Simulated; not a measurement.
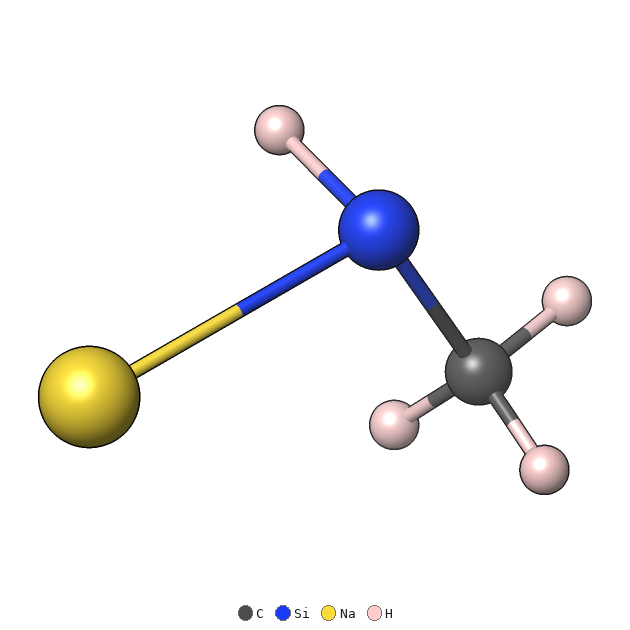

Charge −1, singlet. The computed structure is the end point of a PBE0-D4/def2-TZVPD optimisation. No frequency run is at hand to confirm it as a minimum. Properties computed with RKS PBE0-D4/def2-TZVPPD.

> Give the dispersion correction at this level.

−13.9 kJ/mol.

The PBE0-D4/def2-TZVPPD run behind this (7 atoms in its input) took 2.1 s of wall time on 2 threads of Intel Xeon Platinum 8488C. The host was shared with other jobs. The program was a development build.
